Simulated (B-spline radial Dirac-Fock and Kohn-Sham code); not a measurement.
Neutral polonium in the configuration [Xe] 4f14 5d10 6s2 6p4. Method: the impulse approximation on Dirac–Fock orbitals (average of configuration) (computed with a radial B-spline solver). Open shells are averaged over j.

What should this plot look like? Compton profiles of the subshells 2s1/2, 5d3/2 and 5d5/2, per electron.

2s1/2: J(0) = 0.0304, half width 14 a.u., ⟨p⟩ = 33.6 a.u.; 5d3/2: J(0) = 0.197, half width 2.3 a.u., ⟨p⟩ = 3.67 a.u.; 5d5/2: J(0) = 0.204, half width 2.2 a.u., ⟨p⟩ = 3.54 a.u. Of these the tallest at pz = 0 is 5d5/2.

The computed plot:

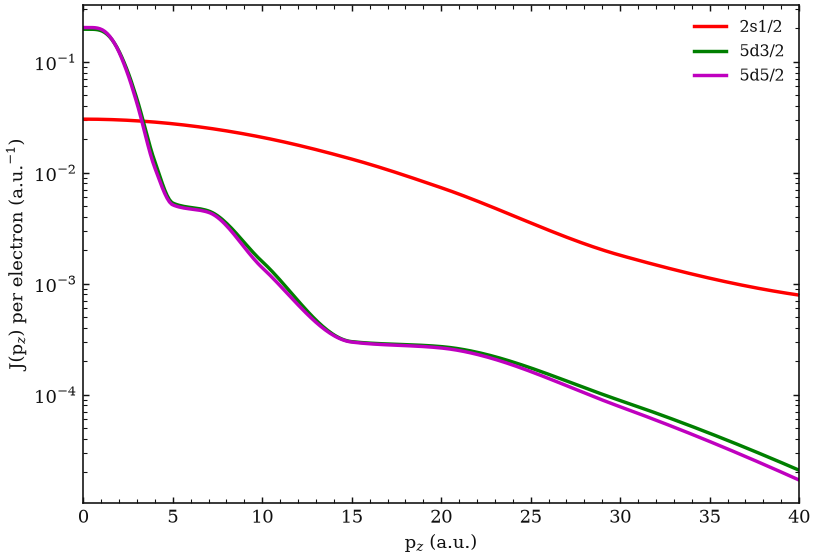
